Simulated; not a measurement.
# Simulated STM of Pt(111)-c(4x2)-Te, fcc site, part 2 of 3

What would an STM show on Pt(111)-c(4x2)-Te, fcc site at several biases?

Plane-wave DFT, PBE-D3(BJ), built-in PAW (the session's first sound run).

So far, work function, upper face (eV): step 2 (relaxing the slab) 4.22.

## (3) Images and spectra

This step: plane-wave DFT, PBE-D3(BJ), built-in PAW; Tersoff-Hamann images.

In the Tersoff-Hamann model the current follows the density of the states between the Fermi level and the bias, at the tip's place. That density is a faint tail, so the mesh is dense, empty bands are added and converged tightly, and narrow windows give the spectrum.

Input file input.yaml:

```yaml
crystal:
  lattice:
    - [5.5437171645, 0.0, 0.0]
    - [0.0, 4.8009998959, 0.0]
    - [0.0, 0.0, 26.0802367587]
  atoms:
    - { symbol: Pt, position: [0.0, 0.0, 0.3259172867] }
    - { symbol: Pt, position: [0.25, 0.5, 0.3259172867] }
    - { symbol: Pt, position: [0.5, 0.0, 0.3259172867] }
    - { symbol: Pt, position: [0.75, 0.5, 0.3259172867] }
    - { symbol: Pt, position: [0.0, 0.66666667, 0.4126961406] }
    - { symbol: Pt, position: [0.25, 0.16666667, 0.4126961406] }
    - { symbol: Pt, position: [0.5, 0.66666667, 0.4126961406] }
    - { symbol: Pt, position: [0.75, 0.16666667, 0.4126961406] }
    - { symbol: Pt, position: [7.21527e-05, 0.3315984658, 0.4996164583] }
    - { symbol: Pt, position: [0.25, 0.8278880738, 0.5003285585] }
    - { symbol: Pt, position: [0.4999278473, 0.3315984658, 0.4996164583] }
    - { symbol: Pt, position: [0.75, 0.8368328508, 0.5009808163] }
    - { symbol: Pt, position: [-0.0108193074, -0.0110276724, 0.5900496195] }
    - { symbol: Pt, position: [0.25, 0.5079695873, 0.5883148777] }
    - { symbol: Pt, position: [0.5108193074, -0.0110276724, 0.5900496195] }
    - { symbol: Pt, position: [0.75, 0.4922139154, 0.5879097574] }
    - { symbol: Te, position: [0.25, 0.1710087715, 0.6648399586] }
kpoints:
  mp_grid: { grid: [12, 12, 1] }
hamiltonian:
  xc: pbe
  dispersion: d3bj
scf:
  occupations: { method: fermi_dirac, width: 0.05 }
  convergence: { dr2_threshold: 1.0e-09 }
  n_extra_bands: 33
efield:
  axis: 3
  dipole_correction: true
  ramp_position: 0.97
  ramp_width: 0.06
output:
  band_densities:
    - { e_range: [-0.05, 0] }
    - { e_range: [-0.4, 0] }
    - { e_range: [-1.2, 0] }
    - { e_range: [0, 0.05] }
    - { e_range: [0, 0.4] }
    - { e_range: [0, 1.2] }
    - { e_range: [-2.0, -1.8] }
    - { e_range: [-1.8, -1.6] }
    - { e_range: [-1.6, -1.4] }
    - { e_range: [-1.4, -1.2] }
    - { e_range: [-1.2, -1.0] }
    - { e_range: [-1.0, -0.8] }
    - { e_range: [-0.8, -0.6] }
    - { e_range: [-0.6, -0.4] }
    - { e_range: [-0.4, -0.2] }
    - { e_range: [-0.2, 0.0] }
    - { e_range: [0.0, 0.2] }
    - { e_range: [0.2, 0.4] }
    - { e_range: [0.4, 0.6] }
    - { e_range: [0.6, 0.8] }
    - { e_range: [0.8, 1.0] }
    - { e_range: [1.0, 1.2] }
    - { e_range: [1.2, 1.4] }
    - { e_range: [1.4, 1.6] }
    - { e_range: [1.6, 1.8] }
    - { e_range: [1.8, 2.0] }
  band_residual_tolerance: 0.0001
  dos: { projected: true, e_range: [-5, 4] }
  write_potential: true
  write_density: true
  volumetric_format: npy
```

On the command line:

```console
$ dft run input.yaml --threads 8 --pin off --max-ram 12288MiB --backend cpu --events-out ev --progress --plain --runs-dir out
```

Numbers of over 12 decimals in the logs are rounded to 6 here.

The program printed:

```text
[...]
Crystal: 17 atoms, lattice volume = 694.136 Å³
Basis set: ecut = 420 eV, 13525 PW (Γ)
Bands: 185, of which v1, the nominal top of the filled ones, is band 152 counted from 1 (151 counted from 0)
Symmetry: 2 space group operations
[...]
k-points: 49 of 144 (time reversal used)
[...]
SCF iter   1: F=—  HF=-207355.245002 eV  |F-HF|=—  |Δ(HF+E_count)|=         —  Δρ=8.01e-3  dr2=4.35e0  ethr=1.77e-3  p=0.193 e·Å  D=5.04e-2 V/Å  ΔV_dip=-1.31 eV  dr2_dipole=9.53e-1  V_vac-E_F(+/−)=3.92/5.23 eV  ⟨swp⟩=7.8  Hψ=37760  notcnv=0  defer=772
[...]
SCF iter  15: F=-207355.179319 eV  HF=-207355.179319 eV  |F-HF|=1.75e-10  |Δ(HF+E_count)|=  2.91e-11  Δρ=1.13e-7  dr2=2.10e-10  ethr=1.00e-12  p=0.222 e·Å  D=5.78e-2 V/Å  ΔV_dip=-1.51 eV  dr2_dipole=2.14e-12  V_vac-E_F(+/−)=4.21/5.72 eV  ⟨swp⟩=4.0  Hψ=18127  notcnv=0
SCF 1 converged in 15 iterations: F = -207355.179319 eV  dr2 = 2.10e-10
[...]
SCF converged after 15 iterations
Free energy (F): -207355.179319 eV
[...]
Internal energy: -207354.938510 eV  (E = F + TS)
E sigma→0 (E₀):  -207355.058915 eV
Entropy (-TS):   -0.240810 eV (-14.165 meV/atom)
Fermi energy:    5.531545 eV
Dipole field:    D = 0.057836 V/Å  (p = 0.221863 e·Å, saw-weighted, corrected)
Work function:   Φ+ = 4.2073 eV   Φ− = 5.7157 eV
[...]
--- Band table (eV; the first three rows and the last of 49) ---
  k-point 0: bands = [... 148 lower, 5.6457, 5.6773, 5.7791, 5.7818, 5.8260, 5.8669, 5.8691, 5.9967, ... 29 higher]
  k-point 1: bands = [... 148 lower, 5.5975, 5.6099, 5.7206, 5.7886, 5.8284, 5.8313, 5.9955, 6.0683, ... 29 higher]
  k-point 2: bands = [... 148 lower, 5.4861, 5.5563, 5.5604, 5.6376, 5.7522, 5.7907, 5.8511, 5.9318, ... 29 higher]
  k-point 48: bands = [... 148 lower, 5.3450, 5.3590, 5.3874, 5.4168, 5.4399, 5.5238, 5.5731, 5.5881, ... 29 higher]
--- Band densities, each state counted as filled ---
  window                                       electrons  max residual (eV)  cut levels
  e_range: [-0.05, 0]                           1.361111             3.6e-6           0
  e_range: [-0.4, 0]                           12.069444             3.6e-6           0
  e_range: [-1.2, 0]                           29.583333             3.6e-6           0
  e_range: [0, 0.05]                            1.819444             6.0e-6           0
  e_range: [0, 0.4]                             8.638889             2.1e-5           0
  e_range: [0, 1.2]                            14.000000             4.8e-5           0
  e_range: [-2, -1.8]                           4.611111             1.3e-6           0
  e_range: [-1.8, -1.6]                         4.513889             1.3e-6           0
  e_range: [-1.6, -1.4]                         4.847222             1.3e-6           0
  e_range: [-1.4, -1.2]                         5.263889             1.2e-6           0
  e_range: [-1.2, -1]                           4.930556             1.2e-6           0
  e_range: [-1, -0.8]                           4.097222             1.2e-6           0
  e_range: [-0.8, -0.6]                         4.361111             1.3e-6           0
  e_range: [-0.6, -0.4]                         4.125000             1.3e-6           0
  e_range: [-0.4, -0.2]                         5.833333             1.2e-6           0
  e_range: [-0.2, 0]                            6.236111             3.6e-6           0
  e_range: [0, 0.2]                             5.138889             1.7e-5           0
  e_range: [0.2, 0.4]                           3.500000             2.1e-5           0
  e_range: [0.4, 0.6]                           2.055556             4.8e-5           0
  e_range: [0.6, 0.8]                           1.513889             4.6e-5           0
  e_range: [0.8, 1]                             1.069444             3.7e-5           0
  e_range: [1, 1.2]                             0.722222             4.0e-5           0
  e_range: [1.2, 1.4]                           0.958333             3.7e-5           0
  e_range: [1.4, 1.6]                           1.083333             2.7e-5           0
  e_range: [1.6, 1.8]                           1.486111             3.4e-5           0
  e_range: [1.8, 2]                             0.805556             2.8e-5           0
```

It took 5.9 min on 8 threads of Arm Neoverse N1, shared host; peak memory 8.7 GiB.

Numbers from this step:

| Property | Result |
| --- | --- |
| energy at zero smearing | -207355.0589 eV |
| work function, upper face | 4.207 eV |
| work function, lower face | 5.716 eV |
| dipole along the normal | 0.2219 e·Å |
| decay constant at -0.05 V | 1.210 Å⁻¹ |
| decay constant at -0.4 V | 1.213 Å⁻¹ |
| decay constant at -1.2 V | 1.231 Å⁻¹ |
| decay constant at +0.05 V | 1.167 Å⁻¹ |
| decay constant at +0.4 V | 1.137 Å⁻¹ |
| decay constant at +1.2 V | 1.084 Å⁻¹ |
| step between the vacuum levels | -1.508 eV |

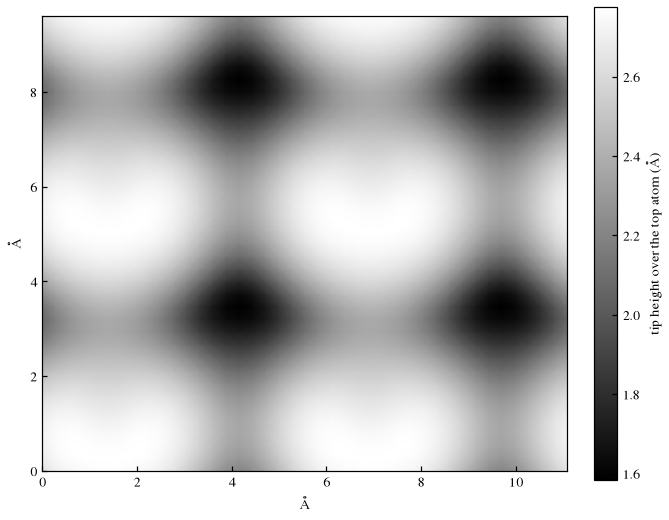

Tip height over the top atom over a1 and a2. Constant current at the density 8.753e-06 e/Å^3, sample bias -0.05 V. The cell is repeated, with its origin at the lower left corner.

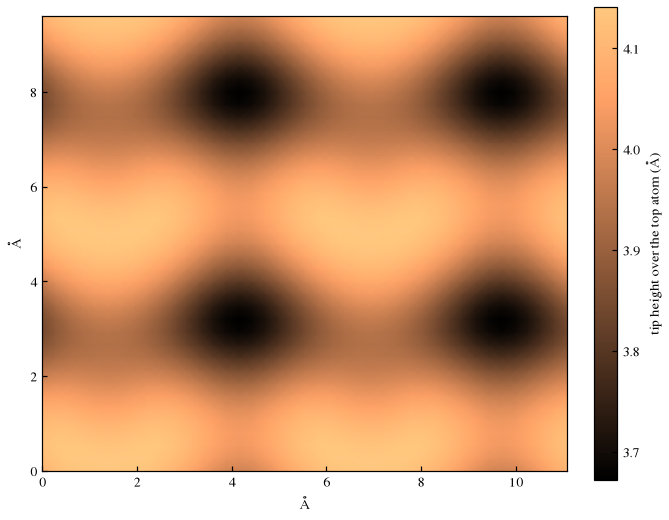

Tip height over the top atom over a1 and a2. Constant current at the density 2.369e-07 e/Å^3, sample bias -0.05 V. The cell is repeated, with its origin at the lower left corner.

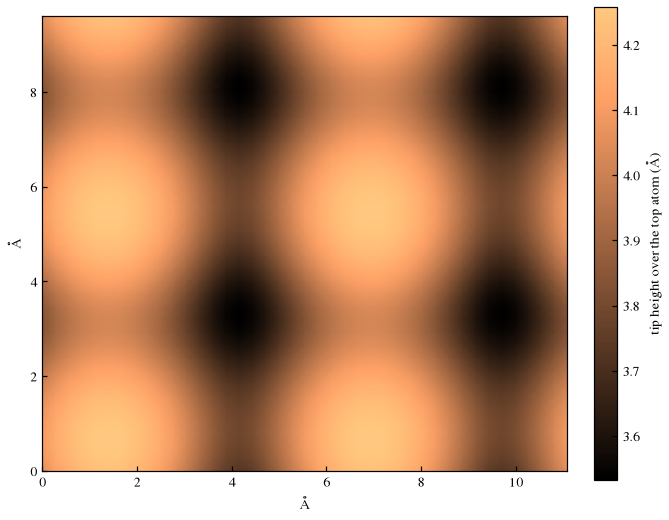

Tip height over the top atom over a1 and a2. Constant current at the density 2.428e-06 e/Å^3, sample bias -0.4 V. The cell is repeated, with its origin at the lower left corner.

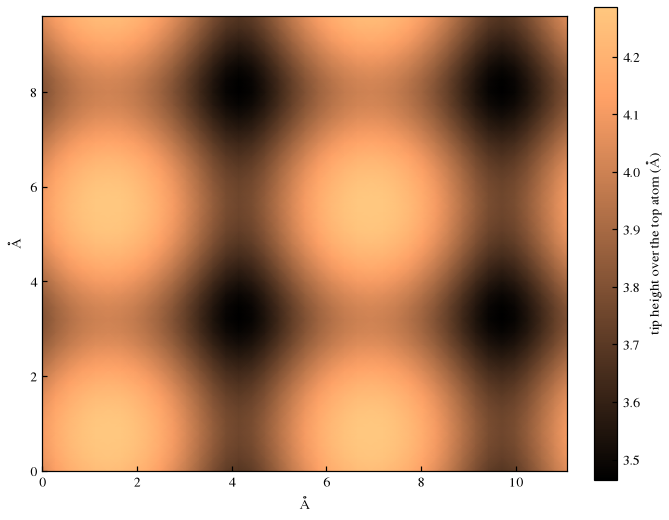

Tip height over the top atom over a1 and a2. Constant current at the density 5.401e-06 e/Å^3, sample bias -1.2 V. The cell is repeated, with its origin at the lower left corner.

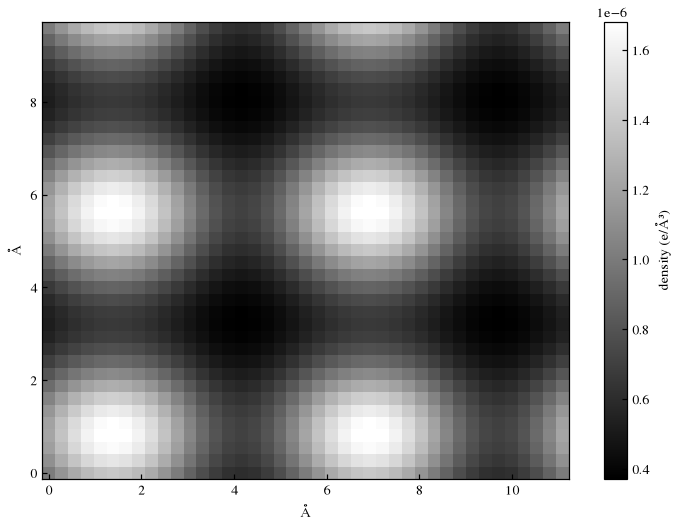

Density over a1 and a2. Constant height 4 Å over the top atom, sample bias +0.05 V. The cell is repeated, with its origin at the lower left corner.

Local density of states 4 A over the top atom against energy, zero at the Fermi level; values in e/(Å³ eV):

| energy (eV) | mean over the cell | over Te (atom 17) | over Pt (atom 13) |
| --- | --- | --- | --- |
| -1.90 | 3.2e-6 | 8.0e-6 | 3.5e-6 |
| -1.70 | 3.6e-6 | 9.9e-6 | 4.0e-6 |
| -1.50 | 4.0e-6 | 1.2e-5 | 4.8e-6 |
| -1.30 | 2.9e-6 | 8.7e-6 | 3.1e-6 |
| -1.10 | 3.2e-6 | 8.5e-6 | 3.6e-6 |
| -0.90 | 4.3e-6 | 1.1e-5 | 5.2e-6 |
| -0.70 | 3.9e-6 | 8.1e-6 | 4.3e-6 |
| -0.50 | 3.5e-6 | 7.5e-6 | 3.7e-6 |
| -0.30 | 5.8e-6 | 1.3e-5 | 6.7e-6 |
| -0.10 | 6.4e-6 | 1.1e-5 | 7.2e-6 |
| -0.03 | 4.7e-6 | 6.3e-6 | 6.0e-6 |
| 0.03 | 1.7e-5 | 3.4e-5 | 2.0e-5 |
| 0.10 | 9.7e-6 | 1.8e-5 | 1.1e-5 |
| 0.30 | 1.5e-5 | 2.5e-5 | 1.6e-5 |
| 0.50 | 2.2e-5 | 3.8e-5 | 2.5e-5 |
| 0.70 | 2.9e-5 | 6.5e-5 | 3.1e-5 |
| 0.90 | 1.6e-5 | 3.4e-5 | 1.9e-5 |
| 1.10 | 8.8e-6 | 1.7e-5 | 1.1e-5 |
| 1.30 | 1.6e-5 | 2.9e-5 | 1.9e-5 |
| 1.50 | 5.8e-5 | 1.3e-4 | 6.5e-5 |
| 1.70 | 5.3e-5 | 1.0e-4 | 5.9e-5 |
| 1.90 | 4.0e-5 | 6.0e-5 | 4.2e-5 |

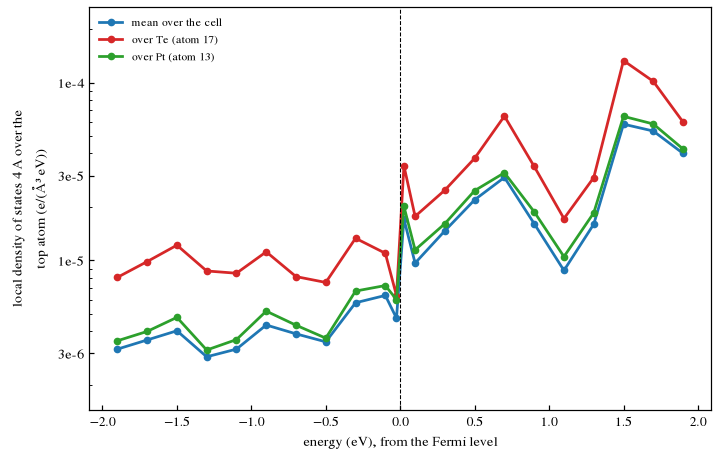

Local density of states 4 A over the top atom against energy.

States from -0.05 to 0 eV. The planar mean of the window's density by height over the top atom:

| height over the top atom (Å) | planar mean of the window's density (e/Å³) |
| --- | --- |
| 1.50 | 9.0e-5 |
| 1.75 | 5.1e-5 |
| 2.00 | 2.8e-5 |
| 2.25 | 1.6e-5 |
| 2.50 | 8.8e-6 |
| 2.75 | 4.8e-6 |
| 3.00 | 2.7e-6 |
| 3.25 | 1.5e-6 |
| 3.50 | 8.0e-7 |
| 3.75 | 4.3e-7 |
| 4.00 | 2.4e-7 |
| 4.25 | 1.3e-7 |
| 4.50 | 7.1e-8 |
| 4.75 | 3.9e-8 |
| 5.00 | 2.1e-8 |
| 5.25 | 1.2e-8 |
| 5.50 | 6.3e-9 |
| 5.75 | 3.5e-9 |
| 6.00 | 1.9e-9 |
| 6.25 | 1.1e-9 |
| 6.50 | 5.9e-10 |
| 6.75 | 3.2e-10 |
| 7.00 | 1.8e-10 |

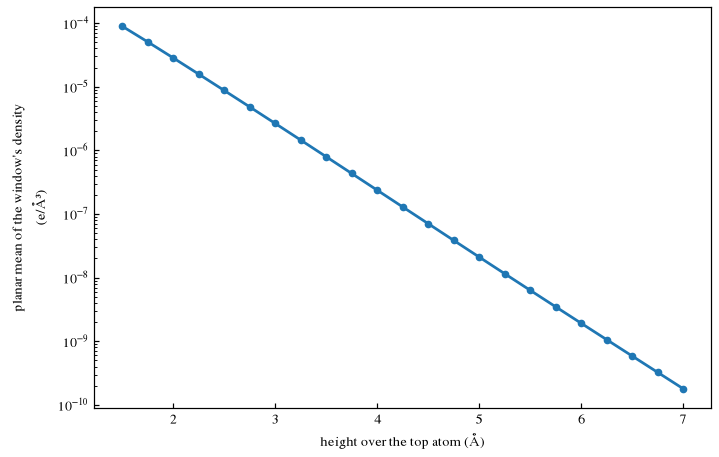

Planar mean of the window's density, plotted against height over the top atom.

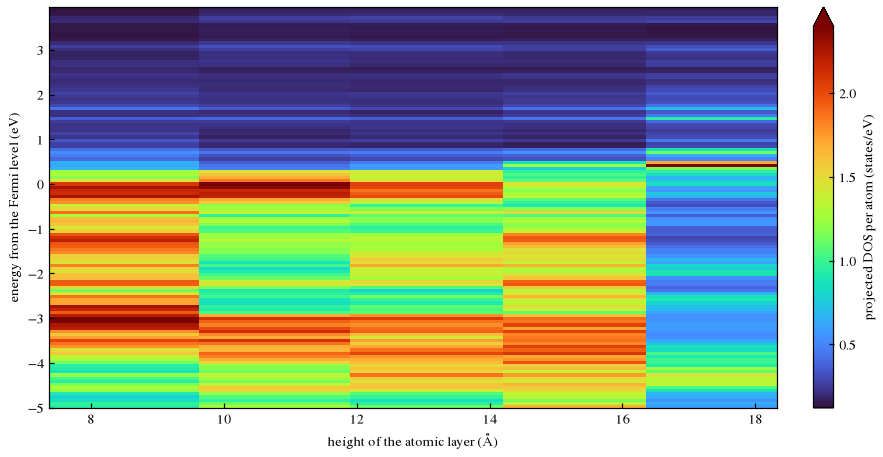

Projected DOS per atom over height of the atomic layer and energy from the Fermi level. Layers: Pt4 Pt4 Pt4 Pt4 Te from below.

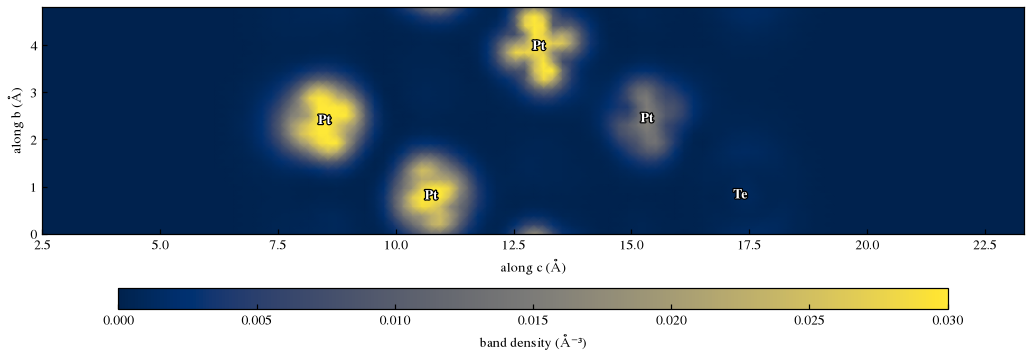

Band density in the cb plane at fractional x = 0.250, with atoms of Pt and Te within 0.2 Å of it. The far vacuum is left out of the map.

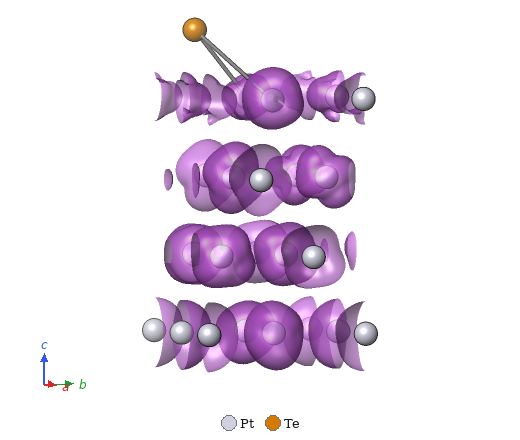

Surface of band density = 0.009 Å⁻³, which holds about 70 % of the integral of its size. Bonds to atoms that aren't drawn are left out.

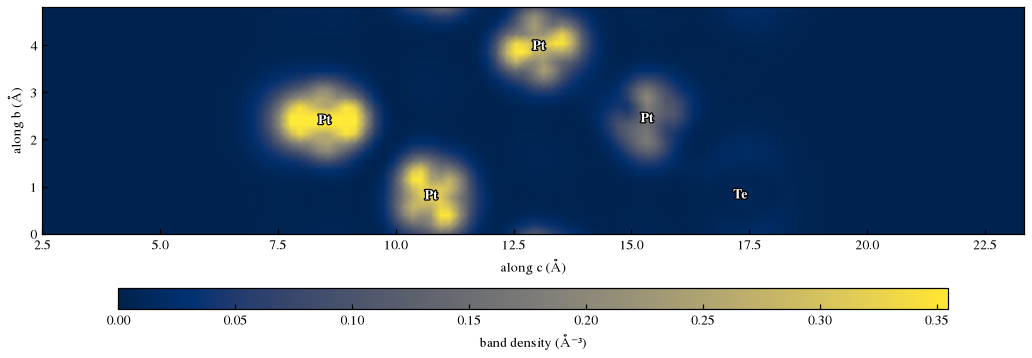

Band density in the cb plane at fractional x = 0.250, with atoms of Pt and Te within 0.2 Å of it. The far vacuum is left out of the map.

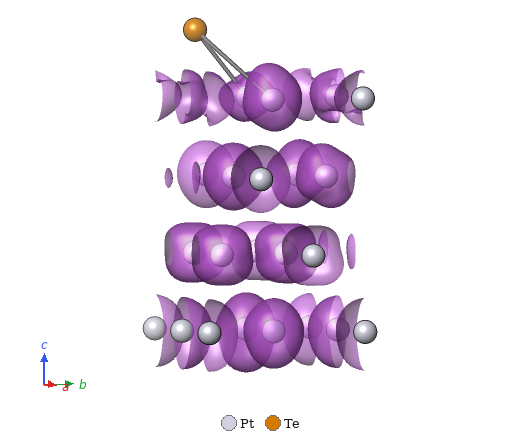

Surface of band density = 0.073 Å⁻³, which holds about 70 % of the integral of its size. Bonds to atoms that aren't drawn are left out.

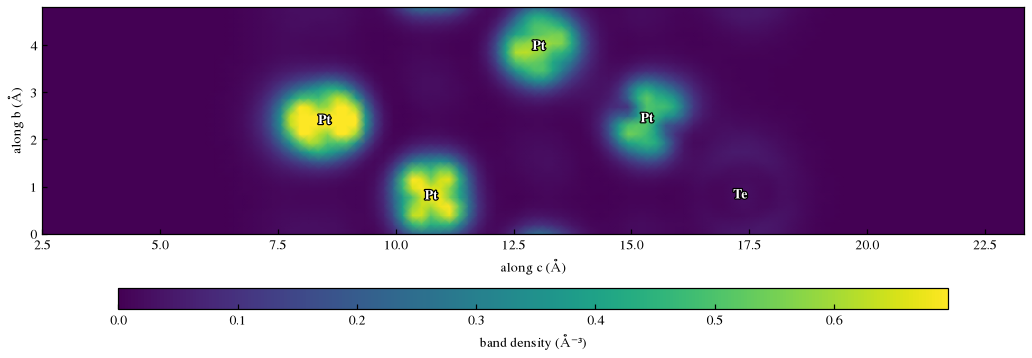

Band density in the cb plane at fractional x = 0.250, with atoms of Pt and Te within 0.2 Å of it. The far vacuum is left out of the map.

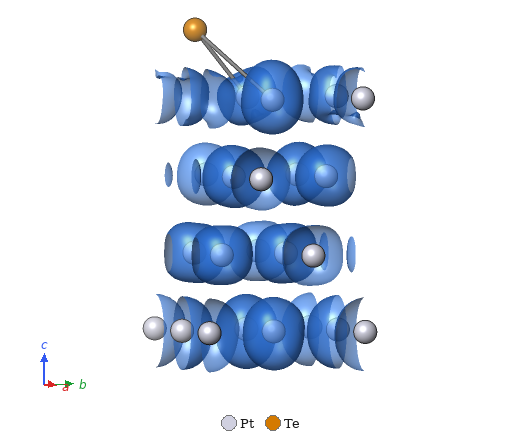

Surface of band density = 0.16 Å⁻³, which holds about 70 % of the integral of its size. Bonds to atoms that aren't drawn are left out.

By hand: a state at energy E under a flat barrier decays with κ = 0.512 √(barrier in eV) Å⁻¹. For the window at +0.05 V the mean barrier is 4.21 − (+0.03) = 4.18 eV, so κ = 1.05 Å⁻¹ for states at the zone centre; the fit gives 1.17 Å⁻¹. It is larger, as for states with momentum along the surface, which decay faster.

Over the biases and setpoints the corrugation runs from 0.47 to 1.2 Å.

[end of part 2 of 3]

[Logs are printed without paths, hosts, clocks, repeated set-up lines and the standing remarks that a program may print on its own settings, such as how far it seeks lower states.]

[Hosts, paths, dates, database ids (printed as entryN), source tags and the programs' standing remarks are cut or masked in the printed files.]
